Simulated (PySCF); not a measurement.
# Run report: C$_{6}$H$_{11}$ClO, excited-state calculation

System: C$_{6}$H$_{11}$ClO (2-methylvaleryl chloride).
Method: TDA KT3/def2-SVP, vertical, gas phase, core orbitals frozen in the response (PySCF 2.14.0).

The geometry comes from this level: GFN2-xTB. It belongs to a series of runs on one base structure; here: KT3/def2-SVP; 12 states, TDA.

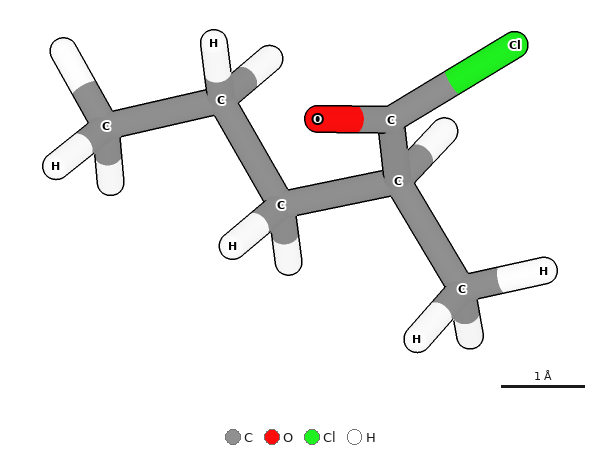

The input geometry (stick view, seen at a tilt). Bond lengths as drawn: C–C 1.50 to 1.54 Å, C–Cl 1.78 Å, C–H 1.09 Å and C–O 1.18 Å.

### The input
```
{"job": {"kind": "uv", "xc": "KT3", "basis": "def2-SVP", "nstates": 12, "ntriplets": 5, "tda": true}, "charge": 0, "multiplicity": 1}
C      2.725663     0.370783     0.398275
C      1.385585    -0.299256     0.676815
C      0.294824     0.234735    -0.249996
C     -1.066079    -0.419716     0.007110
C     -2.097179    -0.002111    -1.051622
C     -1.609825     0.008239     1.336496
O     -1.382830     0.993112     1.950804
Cl    -2.801180    -1.153583     1.967186
H      2.648337     1.445135     0.547448
H      3.492323    -0.013076     1.066617
H      3.041224     0.187828    -0.626755
H      1.100866    -0.115940     1.714352
H      1.482277    -1.379376     0.541968
H      0.579424     0.047525    -1.287341
H      0.201769     1.313488    -0.112882
H     -0.969077    -1.508665    -0.006009
H     -3.058691    -0.470359    -0.856726
H     -1.752885    -0.307488    -2.036308
H     -2.224350     1.077977    -1.045550
```

The first line tells a small driver script what to run in PySCF; the rest is the geometry in Å.

Run on 1 CPU thread, shared host.

Run as:
```bash
OMP_NUM_THREADS=1 python <driver script> task.json out
```

### Log
```
coarse grid: 16048 points
cycle   1  E = -777.9204922232  dE =  6.943e-01  |g| = 9.707e-01  |ddm| = 4.491e+00
cycle   2  E = -776.5964481067  dE =  1.324e+00  |g| = 2.620e+00  |ddm| = 3.436e+00
cycle   3  E = -778.0764426672  dE = -1.480e+00  |g| = 4.467e-01  |ddm| = 2.928e+00
cycle   4  E = -778.1271365138  dE = -5.069e-02  |g| = 1.598e-01  |ddm| = 7.919e-01
cycle   5  E = -778.1326072028  dE = -5.471e-03  |g| = 5.663e-02  |ddm| = 2.273e-01
cycle   6  E = -778.1333622087  dE = -7.550e-04  |g| = 1.748e-02  |ddm| = 9.035e-02
cycle   7  E = -778.1334510954  dE = -8.889e-05  |g| = 4.513e-03  |ddm| = 3.187e-02
cycle   8  E = -778.1334558240  dE = -4.729e-06  |g| = 8.976e-04  |ddm| = 6.729e-03
final grid: 149296 points
cycle   9  E = -778.2287385796  dE = -3.390e-05  |g| = 2.399e-02  |ddm| = 9.195e-02
cycle  10  E = -778.2279975825  dE =  7.410e-04  |g| = 6.067e-02  |ddm| = 9.968e-02
cycle  11  E = -778.2288584426  dE = -8.609e-04  |g| = 8.659e-03  |ddm| = 7.400e-02
cycle  12  E = -778.2288739583  dE = -1.552e-05  |g| = 1.655e-03  |ddm| = 1.007e-02
cycle  13  E = -778.2288747944  dE = -8.360e-07  |g| = 3.096e-04  |ddm| = 2.826e-03
cycle  14  E = -778.2288748199  dE = -2.555e-08  |g| = 6.803e-05  |ddm| = 5.177e-04
cycle  15  E = -778.2288748211  dE = -1.196e-09  |g| = 1.828e-05  |ddm| = 9.258e-05
cycle  16  E = -778.2288748212  dE = -8.777e-11  |g| = 3.711e-06  |ddm| = 2.653e-05
```

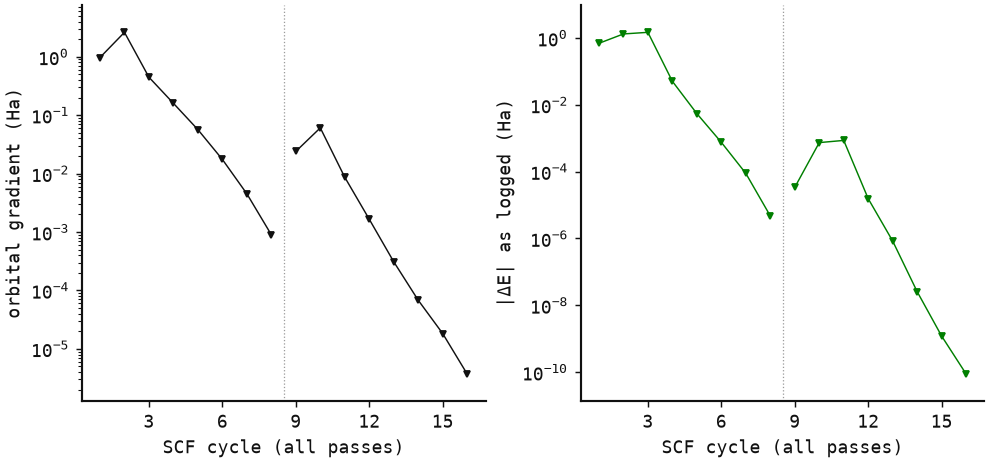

Convergence of the self-consistent field: orbital gradient and size of the energy change against the SCF cycle. The dotted line marks the change from a coarse to the final integration grid. The first 8 cycles use a coarse grid, the final grid takes over at cycle 9, and the field converges after 16 cycles in all.

```
converged SCF energy = -778.2288748212

Static polarisability (au): isotropic 77.158, principal 65.126 72.828 93.519

Singlet excitations
state   eV       nm        f      main configurations
  1   5.2110    237.9   0.00105   H->L 0.99
  2   5.7525    215.5   0.00116   H-1->L 0.99
  3   6.3427    195.5   0.01367   H-3->L 0.98
  4   6.4198    193.1   0.00388   H-4->L 0.50, H-2->L 0.41
  5   6.5332    189.8   0.01071   H-4->L 0.49, H-2->L 0.37, H->L+1 0.09
  6   6.7150    184.6   0.00126   H-5->L 0.97
  7   7.3260    169.2   0.01077   H-6->L 0.89
  8   7.6311    162.5   0.00209   H->L+2 0.81, H->L+1 0.12
  9   7.7517    159.9   0.00254   H-7->L 0.94
 10   8.0465    154.1   0.03476   H-1->L+1 0.35, H->L+1 0.22, H->L+3 0.11
 11   8.0777    153.5   0.00516   H->L+3 0.89
 12   8.1876    151.4   0.06991   H-1->L+2 0.30, H-8->L 0.23, H-1->L+1 0.20

Triplet excitations (Tamm-Dancoff, eV): 4.6813 5.4463 5.5806 6.2028 6.4465
```

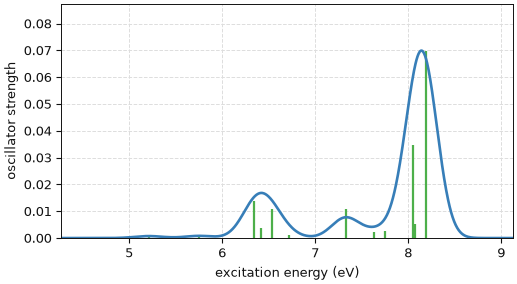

Computed excitations as sticks (degenerate states added up, dark ones marked on the axis), with a Gaussian envelope of 0.35 eV full width at half maximum, scaled to the tallest. Of the 12 states the lowest lies at 5.21 eV (f = 0.001); the strongest line is at 8.19 eV, or 151 nm (f = 0.070).

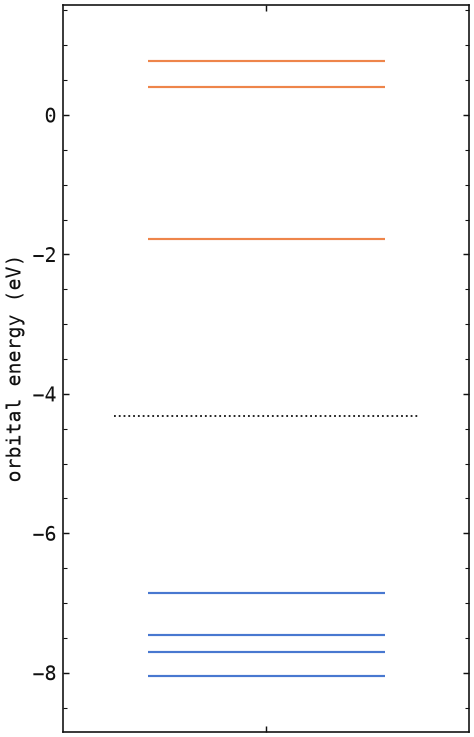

Orbital energies near the frontier; the dotted line parts filled from empty levels, and levels within 0.02 eV of each other stand side by side. Highest filled −6.86 eV, lowest empty −1.78 eV, 5.08 eV apart.

### Results in brief

```json
{"quantity": "outcome", "value": "converged"}
{"quantity": "total energy", "value": "−778.228875 hartree"}
{"quantity": "HOMO", "value": "−6.86 eV"}
{"quantity": "LUMO", "value": "−1.78 eV"}
{"quantity": "dipole moment", "value": "2.65 D"}
{"quantity": "mean polarisability", "value": "77.16 a.u."}
{"quantity": "lowest singlet excitation", "value": "5.21 eV"}
{"quantity": "wall time", "value": "38 s"}
{"quantity": "peak memory", "value": "0.61 GiB"}
```

Settings chosen away from the usual ones: KT3/def2-SVP; 12 states, TDA.

Hardware: one thread of Arm Neoverse V1. The machine was shared with other jobs.
